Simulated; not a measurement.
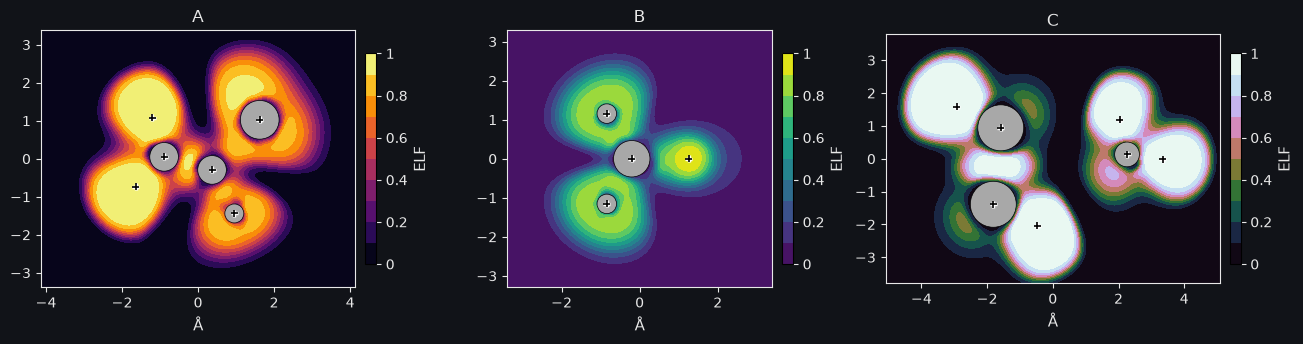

The ELF of 3 systems, each on a plane through atoms (crosses mark nuclei in the plane; grey discs cover the cores).

All numbers below come from an electronic-structure code, RKS PBE0-D4/def2-TZVPP.

System 1: C$_{2}$H$_{3}$ClF (charge +1), the plane of atoms C1, C2 and F3. Geometry: PBE0-D4/def2-TZVP.

```xyz
7

C     0.2898    0.4598    0.0554
C    -0.0292   -0.8047    0.1470
F     0.5339   -1.7999    0.7366
Cl   -1.5987   -1.3562   -0.5978
H     1.1928    0.7943    0.5570
H    -0.3092    1.1675   -0.4997
H    -1.1347   -2.1590   -1.5197
```

System 2: H$_{6}$Si$_{2}$···CH$_{4}$, the plane of atoms H4, Si1 and Si7. The product side of a reaction path; geometry: PBE0-D4/def2-TZVP.

```xyz
13

Si   -1.2934    1.6084    0.3139
C     1.2667   -1.8317    1.0149
H    -2.7749    1.5471    0.1899
H    -0.8885    0.8724    1.5410
H    -0.8887    3.0329    0.4587
H     1.6788   -1.9287    0.0107
Si   -0.2865    0.6763   -1.5798
H     1.7306   -2.5682    1.6707
H     1.4669   -0.8306    1.3962
H     0.1907   -2.0011    0.9847
H    -0.6972   -0.7439   -1.7418
H     1.1952    0.7361   -1.4654
H    -0.6996    1.4312   -2.7938
```

System 3: BBrF$_{2}$H$_{2}$, the plane of atoms F3, B1 and F4. A transition-state structure; geometry: PBE0-D4/def2-TZVP.

```xyz
6

B    -0.2791   -0.3705    0.0368
H    -0.7579    0.7335   -0.5013
F    -0.1411   -1.3208   -0.8697
F    -0.8237   -0.5991    1.2180
H     0.2287    0.9659   -0.2591
Br    1.7729    0.5910    0.3753
```

Which map belongs to which system?

Answer. Panel A is system 1, C$_{2}$H$_{3}$ClF: the plane holds C, F, Cl and H. C–F (1.29 Å): the ELF peaks at about 0.85 between the atoms (a polar covalent bond). Panel B is system 3, BBrF$_{2}$H$_{2}$: the plane holds B, F and H. B–F (1.32 Å): the ELF peaks at about 0.85 between the atoms; a polar covalent bond. Panel C is system 2, H$_{6}$Si$_{2}$···CH$_{4}$: the plane holds Si, C and H. C2···Si7 (3.93 Å): the ELF dips to about 0 between them (a weak contact between the two molecules).

Time and hardware: 3 timed runs behind this (PBE0-D4/def2-TZVPP; inputs of 6 to 13 atoms) took 1.4 to 2.1 s of wall time each, on 2 to 4 threads of Arm Neoverse V2. Launch command of the longest: `dft run in.yaml --threads 2 --pin off --events-out ev --progress --plain --max-ram 4352MiB`. The hosts were shared, so the times are rough. The program was a development build.
